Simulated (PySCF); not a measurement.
# C6H9B: what the fields show

The calculation's input:

```
{"job": {"kind": "nmr", "xc": "revPBE", "basis": "pcSseg-1", "pop": false}, "charge": 0, "multiplicity": 1}
B     -0.295272     1.612868    -0.146685
C      1.058191     1.373625     0.535373
C      1.746157     0.219363     0.574623
C      1.376746    -1.031647    -0.045643
C      0.182987    -1.485247    -0.437108
C     -1.204608    -0.954788    -0.266547
C     -1.468348     0.560929    -0.096292
H     -0.514881     2.670534    -0.608693
H      1.547913     2.230474     0.989837
H      2.728559     0.202041     1.037956
H      2.220001    -1.693843    -0.214907
H      0.177608    -2.465965    -0.903362
H     -1.776086    -1.309125    -1.130434
H     -1.618308    -1.483846     0.600156
H     -1.894556     0.718905     0.901533
H     -2.266102     0.835723    -0.789807
```

Run with:

```sh
OMP_NUM_THREADS=1 python ens_run.py task.json out
```

Geometry: GFN2-xTB.

Theory: revPBE/pcSseg-1, SCF density, gas phase, non-relativistic in PySCF.

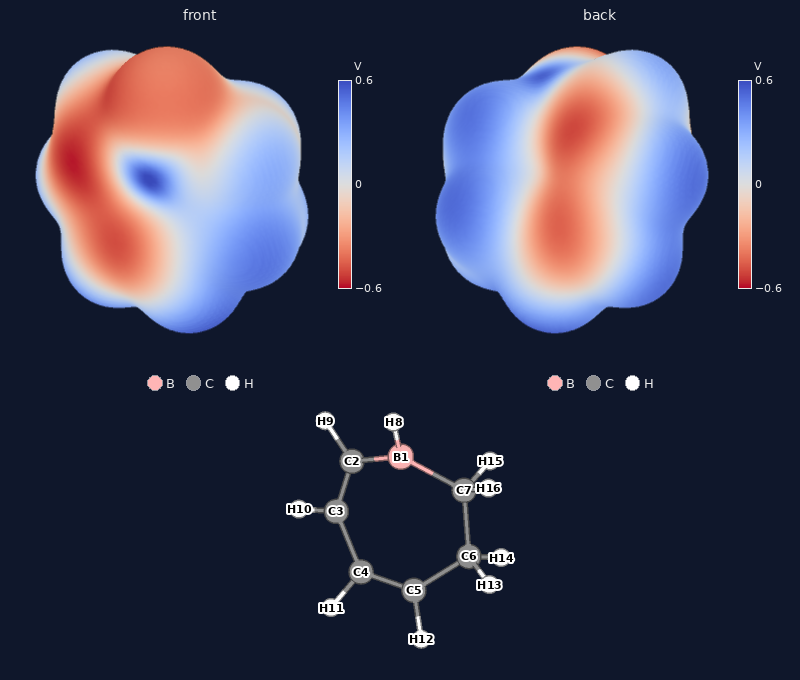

Figure 1. The electrostatic potential painted on the density surface at 0.001 e/bohr³, seen from the front and from behind; red is negative and blue positive. The bare structure is drawn below in the same view.

### Where is the surface potential most negative and most positive?

The most negative region (about −0.6 V, or −14 kcal/mol for a unit charge) lies over the π face of C2 and C3, the most positive (about +0.5 V, or +12 kcal/mol for a unit charge) over the B and H atoms.

### How polar is the molecule by this calculation?

Its dipole moment is 1.16 D.

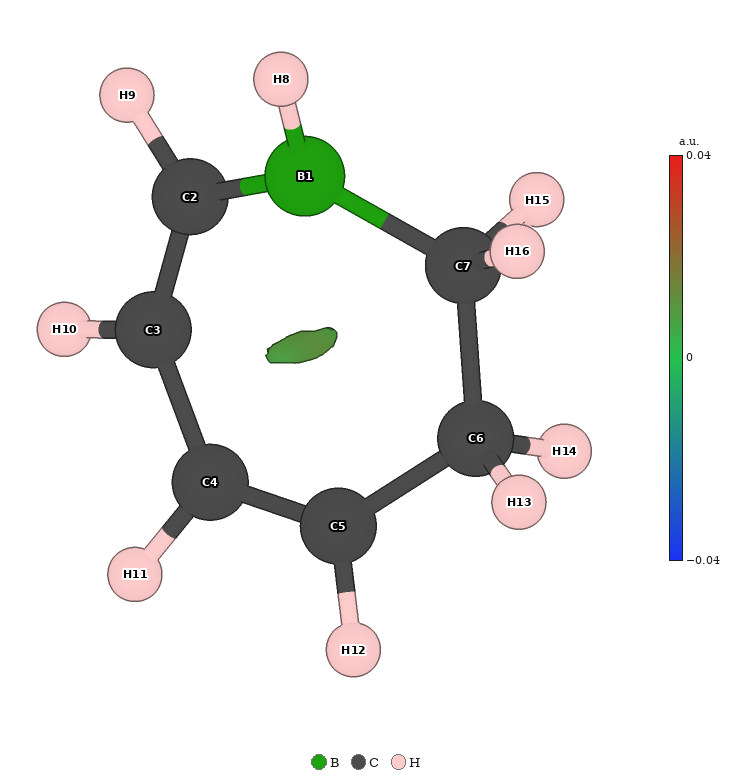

Figure 2. Non-covalent interaction (NCI) plot: the surface where the reduced density gradient is 0.5, for densities under 0.05 a.u., coloured by sign(λ₂)ρ; seen at a tilt.

### Identify the weak interactions.

Between B1 and C2 on one side and C5 and C4 on the other: a weak contact (green).

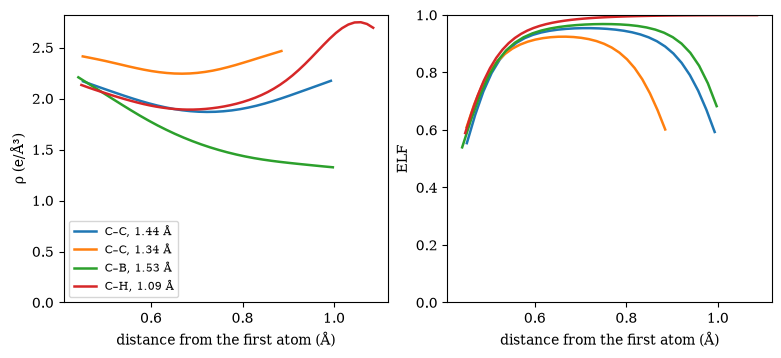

Figure 3. Electron density and electron localisation function along straight lines between neighbouring atoms. The curves leave out the atomic cores.

### What kind of bonding do the profiles show?

C–C (1.44 Å): ρ at the midpoint is about 1.9 e/Å³; the ELF peaks at about 0.95 between the atoms: localised, covalent bonding.
C–C (1.34 Å): ρ at the midpoint is about 2.2 e/Å³; the ELF peaks at about 0.90 between the atoms: a short, multiple covalent bond.
C–B (1.53 Å): ρ at the midpoint is about 1.5 e/Å³; the ELF peaks at about 0.95 between the atoms; localised, covalent bonding.
C–H (1.09 Å): the density is about 2 e/Å³ at the midpoint; the ELF climbs to about 1 towards the hydrogen, as it does in any bond to H (an ordinary covalent bond to hydrogen).

Timing: the revPBE/pcSseg-1 NMR shielding run behind this (16 atoms in its input) took 35 s of wall time on one thread of Arm Neoverse V1, with a peak memory of 0.59 GiB. The host was shared, so the time is rough.
